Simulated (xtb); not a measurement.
# CH4ClFSSi (SMILES FCS[SiH2]Cl): GFN2-xTB

Aim: the bond dissociation energy of CH4ClFSSi at GFN2-xTB, from 3 runs. 

The calculation is run with xtb 6.7.1 later snapshot.

### Step 1. The system as given

CH4ClFSSi has 9 atoms, charge 0, and is taken as a singlet. As SMILES, `FCS[SiH2]Cl`. The shape is that of a GFN2-xTB optimisation. This is one conformer, not always the lowest. The run starts from this shape.

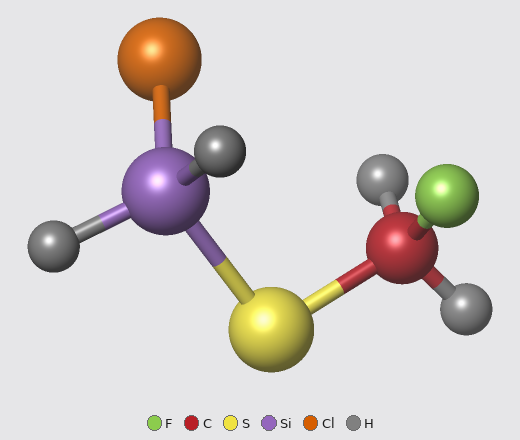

The structure, seen from a chosen angle (fluorine green, carbon red, sulfur yellow, silicon purple, chlorine orange, hydrogen grey).

### Step 2. An optimisation with harmonic vibrations at GFN2-xTB

The input, .CHRG:

```
0
```

The input, .UHF:

```
0
```

The input, start.xyz:

```xyz
9
start
F      1.567660     0.632420     0.959690
C      1.388490     0.491110    -0.382070
S      0.471670    -1.026240    -0.780200
Si    -1.343790    -0.648590     0.332350
Cl    -2.084460     1.142490    -0.195370
H      2.370740     0.414960    -0.851250
H      0.838380     1.365020    -0.738740
H     -2.203990    -1.735430    -0.088750
H     -1.004700    -0.635730     1.744330
```

The run is started by

```bash
xtb start.xyz --gfn 2 --ohess > out.txt
```

Output:

```text
* xtb version 6.7.1
[...]
          :  # basis functions                  42          :
[...]
          :  # electrons                        32          :
[...]
          :  Hamiltonian                  GFN2-xTB          :
[...]
          :  net charge                          0          :
          :  unpaired electrons                  0          :
[...]
   *** convergence criteria satisfied after 14 iterations ***
[...]
   *** GEOMETRY OPTIMIZATION CONVERGED AFTER 1 ITERATIONS ***
[...]
   *** convergence criteria satisfied after 3 iterations ***
[...]
         ::                     SUMMARY                     ::
         :::::::::::::::::::::::::::::::::::::::::::::::::::::
         :: total energy             -18.503107212946 Eh    ::
         :: gradient norm              0.000383957973 Eh/a0 ::
         :: HOMO-LUMO gap              4.347893998859 eV    ::
         ::.................................................::
         :: SCC energy               -18.587615019137 Eh    ::
         :: -> isotropic ES            0.036452628601 Eh    ::
         :: -> anisotropic ES          0.000127005832 Eh    ::
         :: -> anisotropic XC         -0.001763976007 Eh    ::
         :: -> dispersion             -0.006899234521 Eh    ::
         :: repulsion energy           0.084507806191 Eh    ::
         :: add. restraining           0.000000000000 Eh    ::
         :: total charge               0.000000000000 e     ::
         :::::::::::::::::::::::::::::::::::::::::::::::::::::
[...]
          | TOTAL ENERGY              -18.503107212987 Eh   |
          | TOTAL ENTHALPY            -18.445983042220 Eh   |
          | TOTAL FREE ENERGY         -18.487255706298 Eh   |
          | GRADIENT NORM               0.000384020440 Eh/α |
[...]
```

Standard error:

```text
normal termination of xtb
```

It also wrote xtbopt.xyz:

```text
9
 energy: -18.503107212946 gnorm: 0.000383957973 xtb: 6.7.1
F            1.56766666126731        0.63241346669929        0.95968342404586
C            1.38849123773608        0.49110206304492       -0.38207570389017
S            0.47166190319794       -1.02624383133434       -0.78019985530626
Si          -1.34379223585535       -0.64858238386803        0.33235582271256
Cl          -2.08445469987377        1.14250057320823       -0.19536471788170
H            2.37073920124518        0.41494610113210       -0.85125899967909
H            0.83838456850728        1.36501432090077       -0.73874530890199
H           -2.20399939643277       -1.73541861480526       -0.08873927772614
H           -1.00469723977444       -0.63572169499513        1.74433461660948
```

Run time: 0.34 s. Hardware: 1 thread of Arm Neoverse V1, shared host.

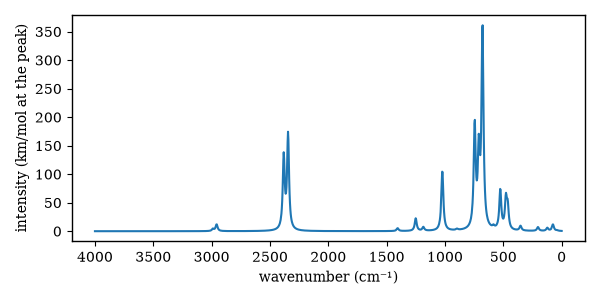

Harmonic infrared spectrum, unscaled, lines broadened by 10 cm⁻¹.

### Step 3. CH3ClFSSi: an optimisation with harmonic vibrations at GFN2-xTB

The input, input.xyz:

```xyz
8

F      1.56766     0.63242     0.95969
C      1.38849     0.49111    -0.38207
S      0.47167    -1.02624    -0.78020
Si    -1.34379    -0.64859     0.33235
Cl    -2.08446     1.14249    -0.19537
H      2.37074     0.41496    -0.85125
H     -2.20399    -1.73543    -0.08875
H     -1.00470    -0.63573     1.74433
```

The run is started by

```bash
xtb input.xyz --ohess --uhf 1 | tee run.log
```

Output:

```text
* xtb version 6.7.1
[...]
          :  # basis functions                  41          :
[...]
          :  # electrons                        31          :
[...]
          :  Hamiltonian                  GFN2-xTB          :
[...]
          :  net charge                          0          :
          :  unpaired electrons                  1          :
[...]
   *** convergence criteria satisfied after 15 iterations ***
[...]
   *** GEOMETRY OPTIMIZATION CONVERGED AFTER 15 ITERATIONS ***
[...]
   *** convergence criteria satisfied after 3 iterations ***
[...]
         ::                     SUMMARY                     ::
         :::::::::::::::::::::::::::::::::::::::::::::::::::::
         :: total energy             -17.926202490132 Eh    ::
         :: gradient norm              0.000433470721 Eh/a0 ::
         :: HOMO-LUMO gap              2.619578626984 eV    ::
         ::.................................................::
         :: SCC energy               -18.003825892355 Eh    ::
         :: -> isotropic ES            0.031497424886 Eh    ::
         :: -> anisotropic ES         -0.000565437968 Eh    ::
         :: -> anisotropic XC         -0.003963698563 Eh    ::
         :: -> dispersion             -0.006441363640 Eh    ::
         :: repulsion energy           0.077623402223 Eh    ::
         :: add. restraining           0.000000000000 Eh    ::
         :: total charge              -0.000000000000 e     ::
         :::::::::::::::::::::::::::::::::::::::::::::::::::::
[...]
          | TOTAL ENERGY              -17.926202490316 Eh   |
          | TOTAL ENTHALPY            -17.881817888591 Eh   |
          | TOTAL FREE ENERGY         -17.923010545721 Eh   |
          | GRADIENT NORM               0.000433530793 Eh/α |
[...]
```

Standard error:

```text
normal termination of xtb
```

It also wrote vibspectrum:

```text
$vibrational spectrum
#  mode     symmetry     wave number   IR intensity    selection rules
#                         cm**(-1)      (km*mol⁻¹)        IR
     1                      -0.00         0.00000          -
     2                      -0.00         0.00000          -
     3                      -0.00         0.00000          -
     4                       0.00         0.00000          -
     5                       0.00         0.00000          -
     6                       0.00         0.00000          -
     7        a             45.94         0.12162         YES
     8        a             99.67         4.80205         YES
     9        a            112.07         3.97165         YES
    10        a            182.30        11.73160         YES
    11        a            365.73         8.41956         YES
    12        a            444.37        44.43749         YES
    13        a            481.72        38.19729         YES
    14        a            537.06        65.34162         YES
    15        a            566.69        28.58952         YES
    16        a            608.22         6.41532         YES
    17        a            689.88       439.09327         YES
    18        a            748.14       190.20271         YES
    19        a            834.26         1.12587         YES
    20        a           1088.31       124.23890         YES
    21        a           1201.56        57.83883         YES
    22        a           2345.75       172.64447         YES
    23        a           2370.18        98.49520         YES
    24        a           3089.59         8.97485         YES
$end
```

Wall time 0.38 s (1 thread of Arm Neoverse V1, shared host).

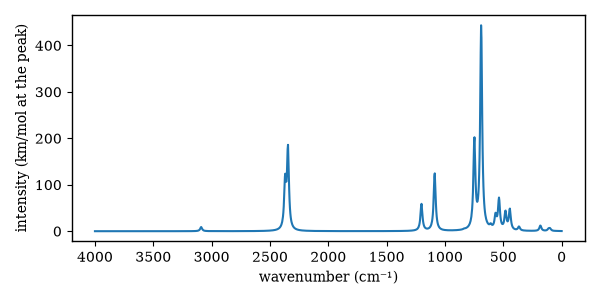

Harmonic infrared spectrum, unscaled, lines broadened by 10 cm⁻¹.

### Step 4. The H atom: the energy at GFN2-xTB

.CHRG is that of step 2.

The input, .UHF:

```
1
```

The input, start.xyz:

```xyz
1
start
H      0.83838     1.36502    -0.73874
```

Run the same way, it converges to -0.39348 Eh (log not shown).

### Step 5. Summary of results

At GFN2-xTB:

```
                                                                        quantity          value
                                        run 1, GFN2-xTB: total energy at the end   -18.50311 Eh
                                                  run 1, GFN2-xTB: dipole moment         1.38 D
                                                    run 1, GFN2-xTB: HOMO energy      -10.64 eV
                                                    run 1, GFN2-xTB: LUMO energy       -6.29 eV
                                                  run 1, GFN2-xTB: HOMO–LUMO gap        4.35 eV
                                              run 1, GFN2-xTB: dispersion energy  -18.11 kJ/mol
                                 run 1, GFN2-xTB: mean polarisability (D4 model)     76.7 bohr³
                                     run 1, GFN2-xTB: lowest harmonic wavenumber        38 cm⁻¹
                                    run 1, GFN2-xTB: highest harmonic wavenumber      2989 cm⁻¹
                                              run 1, GFN2-xTB: zero-point energy   128.1 kJ/mol
                                              CH3ClFSSi: total energy at the end   -17.92620 Eh
                                                        CH3ClFSSi: dipole moment         1.88 D
                                          CH3ClFSSi: HOMO energy (partly filled)       -8.83 eV
                                                          CH3ClFSSi: LUMO energy       -6.21 eV
                                                    CH3ClFSSi: dispersion energy  -16.91 kJ/mol
                                       CH3ClFSSi: mean polarisability (D4 model)     76.2 bohr³
                                           CH3ClFSSi: lowest harmonic wavenumber        46 cm⁻¹
                                          CH3ClFSSi: highest harmonic wavenumber      3090 cm⁻¹
                                                    CH3ClFSSi: zero-point energy    94.6 kJ/mol
                                                            H atom: total energy    -0.39348 Eh
                                                           H atom: dipole moment         0.00 D
                                             H atom: HOMO energy (partly filled)      -10.71 eV
                                          H atom: mean polarisability (D4 model)      5.0 bohr³
dissociation energy into CH3ClFSSi and H (relaxed fragments, no zero-point term)       4.991 eV
```

In words: The method runs without spin polarisation, so open shells lack the exchange term that lowers high spin: such energies come out too high. The dissociation energy into CH3ClFSSi and H (relaxed fragments, no zero-point term) is 4.99 eV (115 kcal/mol). All 21 modes are real, so the shape is a minimum at this level. All 18 modes are real, so the shape is a minimum at this level.
